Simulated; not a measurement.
**Run report: Sc₂BC, geometry relaxation (part 1 of 2)**

The run: geometry relaxation of Sc₂BC (Cmmm, 4 atoms in the cell). Method and program: DFT PBE, scalar-relativistic, plane waves, PAW, no spin polarisation.

The structure was made by a generator, so it may or may not be a known phase.

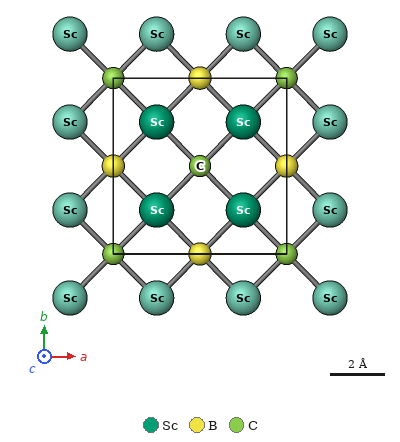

**Figure 1.** The starting structure (ball-and-stick view of the cell 2 times as large as that of the calculation, set on its symmetry axes, along the c axis; neighbours outside the cell are drawn fainter). An atom can appear more than once, as a periodic image.

The input
```yaml
crystal:
  lattice:
    - [3.2538189885, -3.3014476909, 0.0]
    - [3.2538189885, 3.3014476909, 0.0]
    - [0.0, 0.0, 3.3721505104]
  atoms:
    - { symbol: Sc, position: [0.0, 0.5, 0.5] }
    - { symbol: Sc, position: [0.5, 0.0, 0.5] }
    - { symbol: B, position: [0.5, 0.5, 0.5] }
    - { symbol: C, position: [0.0, 0.0, 0.5] }
basis:
  ecutwfc: 420
kpoints:
  mp_grid: { grid: [10, 10, 14] }
hamiltonian:
  xc: pbe
scf:
  occupations: { method: gaussian, width: 0.1 }
output:
  forces: true
  stress: true
  eigenvalues: true
  write_density: true
  write_potential: true
  elf: true
  volumetric_format: npy
relax:
  adjacent_minimum: "off"
  f_tol: 0.01
  max_steps: 80
  cell: { stress_tol: 0.05 }
```

Launch command:
```bash
dft run input.yaml --threads 1 --pin off --max-ram 2560MiB --backend cpu --events-out ev --progress --plain --runs-dir out
```

Output
```
Engine: dft, x86_64-unknown-linux-gnu
Pseudopotentials: kind: paw
Pseudopotential: Sc, paw, valence charge 11, recommended cutoff 420 eV (normal), Sc.paw
Pseudopotential: B, paw, valence charge 3, recommended cutoff 420 eV (normal), B.paw
Pseudopotential: C, paw, valence charge 4, recommended cutoff 420 eV (normal), C.paw
Functional definition: PBE
  parameter kappa = 0.804
  parameter beta = 0.06672455060314922
  exchange = pbe_x(kappa = kappa, mu = beta*pi^2/3)
  correlation = pbe_c(beta = beta)
Crystal: 4 atoms, lattice volume = 72.449 Å³
Basis set: ecut = 420 eV, 1419 PW (Γ), exchange–correlation on 64×64×48 points (8 copies of the dense FFT grid, shifted against one another)
Bands: 19, of which v1, the nominal top of the filled ones, is band 15 counted from 1 (14 counted from 0)
Symmetry: 8 space group operations
Space group: Cmmm (ITA 65), of the structure as read, at distance tolerance 4.2e-5 Å
k-points: 248 of 1400
Non-local potential: Sc, projectors of the file, l = 0: 3, l = 1: 2, l = 2: 3, l = 3: 1
Non-local potential: B, projectors of the file, l = 0: 2, l = 1: 2, l = 2: 1
Non-local potential: C, projectors of the file, l = 0: 2, l = 1: 2, l = 2: 1
PAW form: soft (Blöchl's): semilocal exchange-correlation on the pseudo side does not see the compensation charge
PAW one-centre angular grid: Sc, 590 points (default); XC on 64 Gauss nodes
PAW one-centre angular grid: B, 110 points (default); XC on 64 Gauss nodes
PAW one-centre angular grid: C, 110 points (default); XC on 64 Gauss nodes
Initial density: superposition of atomic densities (neutral atoms: chi_scale 0, normalization atom), corrected by the library's trained network
Initial wavefunctions: pseudopotential atomic-orbital guess
Functional: x = pbe(κ = 0.804, μ = 0.2195149727645171), c = pbe(β = 0.06672455060314922)
SCF iter   1: F=—  HF=-4675.049942 eV  |F-HF|=—  |Δ(HF+E_count)|=         —  Δρ=7.30e-3  dr2=4.56e-2  ethr=1.77e-3  ⟨swp⟩=4.0  Hψ=19119  notcnv=0
preconditioner: auto → Kerker (q_TF=auto, 2.342 Å⁻¹)  [metal: Δε(μ)=0.004 eV  Ē_g=4.607 eV  σ=0.100 eV  W_gap=0.02  n_scr=18 (ndim 8)  ℏωp=15.7 eV  f_vac=0.000  D(μ)=3.88/eV (n_scr^D=38)]
SCF iter   2: F=—  HF=-4675.041948 eV  |F-HF|=—  |Δ(HF+E_count)|=   7.99e-3  Δρ=3.27e-3  dr2=8.04e-3  ethr=1.57e-4  ⟨swp⟩=2.5  Hψ=8569  notcnv=0  defer=59
SCF iter   3: F=—  HF=-4675.041394 eV  |F-HF|=—  |Δ(HF+E_count)|=   5.55e-4  Δρ=1.56e-3  dr2=1.90e-3  ethr=2.77e-5  ⟨swp⟩=2.0  Hψ=5328  notcnv=0  defer=59
SCF iter   4: F=—  HF=-4675.041411 eV  |F-HF|=—  |Δ(HF+E_count)|=   1.69e-5  Δρ=6.44e-4  dr2=6.41e-4  ethr=6.55e-6  ⟨swp⟩=2.0  Hψ=6179  notcnv=0  defer=59
SCF iter   5: F=—  HF=-4675.041412 eV  |F-HF|=—  |Δ(HF+E_count)|=   1.30e-6  Δρ=2.12e-4  dr2=3.30e-5  ethr=2.21e-6  ⟨swp⟩=1.9  Hψ=5208  notcnv=0  defer=59
SCF iter   6: F=—  HF=-4675.041471 eV  |F-HF|=—  |Δ(HF+E_count)|=   5.92e-5  Δρ=3.64e-5  dr2=1.51e-6  ethr=1.14e-7  ⟨swp⟩=2.0  Hψ=6009  notcnv=0  defer=59
SCF iter   7: F=-4675.041472 eV  HF=-4675.041472 eV  |F-HF|=1.36e-8  |Δ(HF+E_count)|=   3.81e-7  Δρ=8.04e-6  dr2=6.22e-8  ethr=3.45e-10  ⟨swp⟩=6.9  Hψ=28072  notcnv=0
SCF 1 converged in 7 iterations: F = -4675.041472 eV  dr2 = 6.22e-8
  greatest PAW one-centre occupation: 0.998 electrons in one spin orbital (limit 2), on the Sc atom at site 1 (counted from 0), in its partial waves of l = 0
relax step   1: F+E_penalty+E_count = -4675.04147169 eV  Δ(F+E_penalty+E_count) = +0.000e0 eV  max|allowed force component| = 3.806e-29 eV/Å  Δτ_max = 0.0000 Å  P = -0.309 GPa  Ω = 72.449 Å³  (7 SCF iters, dr2 threshold 1.00e-7 eV, accepted)
Crystal: 4 atoms, lattice volume = 70.580 Å³
Initial density: handed on by an earlier stage of this run
Initial wavefunctions: those handed on with the density
iter 1 solved again at ethr=2.47e-5 eV; its pass at ethr=3.10e-3 eV (dr2=7.15e-3 eV) is discarded
SCF iter   1: F=—  HF=-4675.051529 eV  |F-HF|=—  |Δ(HF+E_count)|=         —  Δρ=2.66e-3  dr2=7.14e-3  ethr=2.47e-5  ⟨swp⟩=1.1  Hψ=33240  notcnv=0
preconditioner: auto → Kerker (q_TF=auto, 2.352 Å⁻¹)  [metal: Δε(μ)=0.002 eV  Ē_g=4.557 eV  σ=0.100 eV  W_gap=0.01  n_scr=18 (ndim 8)  ℏωp=15.9 eV  f_vac=0.000  D(μ)=4.07/eV (n_scr^D=38)]
SCF iter   2: F=—  HF=-4675.050645 eV  |F-HF|=—  |Δ(HF+E_count)|=   8.84e-4  Δρ=1.39e-3  dr2=1.24e-3  ethr=2.46e-5  ⟨swp⟩=2.0  Hψ=5761  notcnv=0
SCF iter   3: F=—  HF=-4675.050503 eV  |F-HF|=—  |Δ(HF+E_count)|=   1.41e-4  Δρ=6.82e-4  dr2=4.70e-4  ethr=4.28e-6  ⟨swp⟩=2.0  Hψ=5938  notcnv=0
SCF iter   4: F=—  HF=-4675.050445 eV  |F-HF|=—  |Δ(HF+E_count)|=   5.82e-5  Δρ=1.58e-4  dr2=2.55e-5  ethr=1.62e-6  ⟨swp⟩=2.3  Hψ=5899  notcnv=0
SCF iter   5: F=—  HF=-4675.050510 eV  |F-HF|=—  |Δ(HF+E_count)|=   6.47e-5  Δρ=7.89e-5  dr2=5.55e-6  ethr=8.79e-8  ⟨swp⟩=2.1  Hψ=6026  notcnv=0
SCF iter   6: F=-4675.050511 eV  HF=-4675.050511 eV  |F-HF|=4.62e-8  |Δ(HF+E_count)|=   8.70e-7  Δρ=1.46e-5  dr2=1.40e-7  ethr=1.38e-9  ⟨swp⟩=6.9  Hψ=29131  notcnv=0
SCF 2 converged in 6 iterations: F = -4675.050511 eV  dr2 = 1.40e-7
relax step   2: F+E_penalty+E_count = -4675.05051083 eV  Δ(F+E_penalty+E_count) = -9.039e-3 eV  max|allowed force component| = 6.311e-30 eV/Å  Δτ_max = 0.0000 Å  P = +0.026 GPa  Ω = 70.580 Å³  energy of the carried Pulay correction = +1.181e-3 eV  (6 SCF iters, dr2 threshold 4.00e-7 eV, accepted)
Crystal: 4 atoms, lattice volume = 70.553 Å³
iter 1 solved again at ethr=5.82e-8 eV; its pass at ethr=3.10e-3 eV (dr2=1.69e-5 eV) is discarded
SCF iter   1: F=—  HF=-4675.050470 eV  |F-HF|=—  |Δ(HF+E_count)|=         —  Δρ=1.11e-4  dr2=1.70e-5  ethr=5.82e-8  ⟨swp⟩=2.0  Hψ=28570  notcnv=0
preconditioner: auto → Kerker (q_TF=auto, 2.353 Å⁻¹)  [metal: Δε(μ)=0.004 eV  Ē_g=4.574 eV  σ=0.100 eV  W_gap=0.02  n_scr=18 (ndim 8)  ℏωp=15.9 eV  f_vac=0.000  D(μ)=4.01/eV (n_scr^D=38)]
SCF iter   2: F=—  HF=-4675.050537 eV  |F-HF|=—  |Δ(HF+E_count)|=   6.72e-5  Δρ=4.50e-5  dr2=1.58e-6  ethr=5.82e-8  ⟨swp⟩=2.0  Hψ=6319  notcnv=0
SCF iter   3: F=—  HF=-4675.050535 eV  |F-HF|=—  |Δ(HF+E_count)|=   2.52e-6  Δρ=2.06e-5  dr2=4.51e-7  ethr=5.46e-9  ⟨swp⟩=2.0  Hψ=5590  notcnv=0
SCF iter   4: F=—  HF=-4675.050535 eV  |F-HF|=—  |Δ(HF+E_count)|=   2.88e-8  Δρ=1.15e-5  dr2=1.45e-7  ethr=1.55e-9  ⟨swp⟩=1.1  Hψ=4740  notcnv=0
SCF iter   5: F=—  HF=-4675.050535 eV  |F-HF|=—  |Δ(HF+E_count)|=   1.87e-8  Δρ=3.25e-6  dr2=1.76e-8  ethr=5.01e-10  ⟨swp⟩=2.0  Hψ=5631  notcnv=0
SCF iter   6: F=-4675.050535 eV  HF=-4675.050535 eV  |F-HF|=5.18e-11  |Δ(HF+E_count)|=   1.17e-9  Δρ=9.17e-7  dr2=8.85e-10  ethr=2.83e-11  ⟨swp⟩=6.1  Hψ=21894  notcnv=0
SCF 3 converged in 6 iterations: F = -4675.050535 eV  dr2 = 8.85e-10
relax step   3: F+E_penalty+E_count = -4675.05053453 eV  Δ(F+E_penalty+E_count) = -2.369e-5 eV  max|allowed force component| = 2.529e-29 eV/Å  Δτ_max = 0.0000 Å  P = -0.007 GPa  Ω = 70.553 Å³  energy of the carried Pulay correction = +1.197e-3 eV  (6 SCF iters, dr2 threshold 8.21e-9 eV, accepted)
Initial wavefunctions: pseudopotential atomic-orbital guess (no wavefunctions were taken with the density)
iter 1 solved again at ethr=1.38e-8 eV; its pass at ethr=3.10e-3 eV (dr2=4.01e-6 eV) is discarded
SCF iter   1: F=—  HF=-4675.049487 eV  |F-HF|=—  |Δ(HF+E_count)|=         —  Δρ=7.10e-5  dr2=6.05e-7  ethr=1.38e-8  ⟨swp⟩=3.0  Hψ=32532  notcnv=0
preconditioner: auto → Kerker (q_TF=auto, 2.353 Å⁻¹)  [metal: Δε(μ)=0.004 eV  Ē_g=4.575 eV  σ=0.100 eV  W_gap=0.02  n_scr=18 (ndim 8)  ℏωp=15.9 eV  f_vac=0.000  D(μ)=4.01/eV (n_scr^D=38)]
SCF iter   2: F=—  HF=-4675.049556 eV  |F-HF|=—  |Δ(HF+E_count)|=   6.87e-5  Δρ=3.66e-5  dr2=1.68e-7  ethr=2.09e-9  ⟨swp⟩=2.1  Hψ=7430  notcnv=0
SCF iter   3: F=—  HF=-4675.049556 eV  |F-HF|=—  |Δ(HF+E_count)|=   5.86e-7  Δρ=1.64e-5  dr2=3.46e-8  ethr=5.81e-10  ⟨swp⟩=2.0  Hψ=6245  notcnv=0
SCF iter   4: F=—  HF=-4675.049556 eV  |F-HF|=—  |Δ(HF+E_count)|=   1.42e-7  Δρ=1.65e-6  dr2=2.53e-9  ethr=1.19e-10  ⟨swp⟩=2.0  Hψ=6337  notcnv=0
SCF iter   5: F=—  HF=-4675.049556 eV  |F-HF|=—  |Δ(HF+E_count)|=  1.37e-10  Δρ=6.37e-7  dr2=5.40e-10  ethr=8.73e-12  ⟨swp⟩=2.0  Hψ=6000  notcnv=0
SCF iter   6: F=-4675.049556 eV  HF=-4675.049556 eV  |F-HF|=1.82e-12  |Δ(HF+E_count)|=  3.18e-11  Δρ=1.83e-7  dr2=3.84e-11  ethr=1.00e-12  ⟨swp⟩=4.2  Hψ=19559  notcnv=0
SCF 4 converged in 6 iterations: F = -4675.049556 eV  dr2 = 3.84e-11
relax step   4: F+E_penalty+E_count = -4675.04955638 eV  Δ(F+E_penalty+E_count) = +9.781e-4 eV  max|allowed force component| = 1.893e-29 eV/Å  Δτ_max = 0.0000 Å  P = -0.022 GPa  Ω = 70.553 Å³  stress off target by 2.97e-2 GPa  SCF on the basis re-selected at this cell (its energy is not comparable with the rows above)  (6 SCF iters)
```

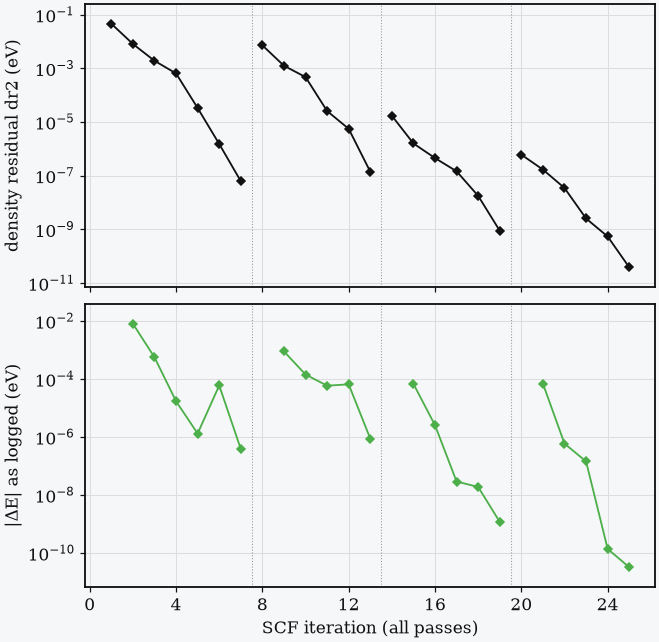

**Figure 2.** Convergence of the self-consistent field: density residual dr2 and size of the energy change against the SCF iteration. The dotted lines part the SCF passes of the relaxation: geometry steps, rejected trials and re-solves on a re-selected basis. The passes take 7, 6, 6 and 6 iterations.

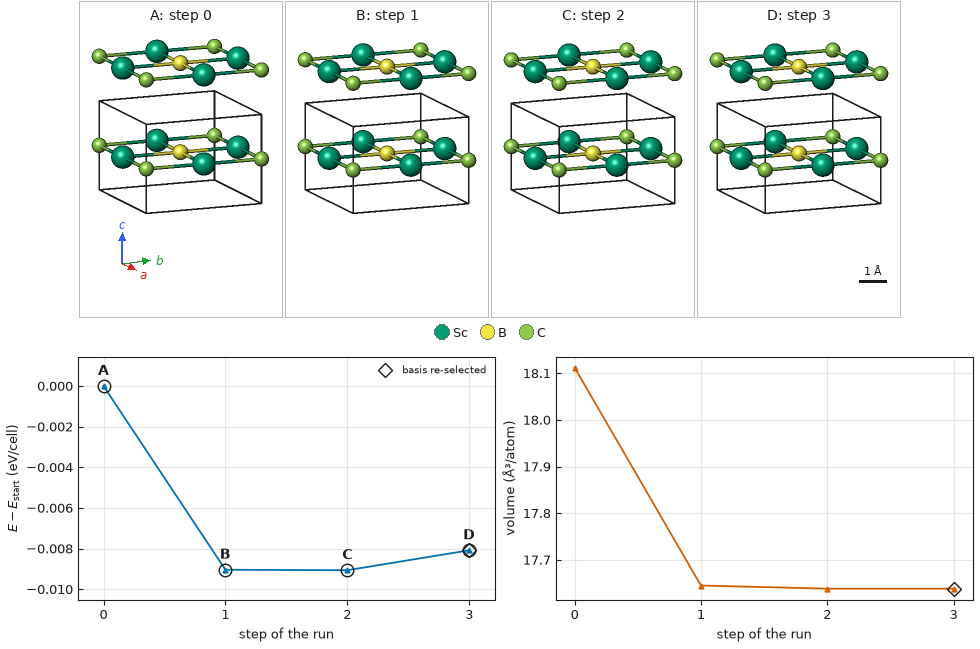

**Figure 3.** Frames of the relaxation (ball-and-stick view of the cell of the calculation, repeated 1 × 1 × 2, seen slightly off an axis) above the curves, on which the letters mark them (the first geometry is step 0 here and step 1 in the log).

Cost: the PBE cell relaxation behind this (4 atoms in its input) needed 75 s of wall time on one thread of Intel Xeon at 2.7 GHz, with a peak memory of 0.61 GiB. The host was shared, and the program was a development build.
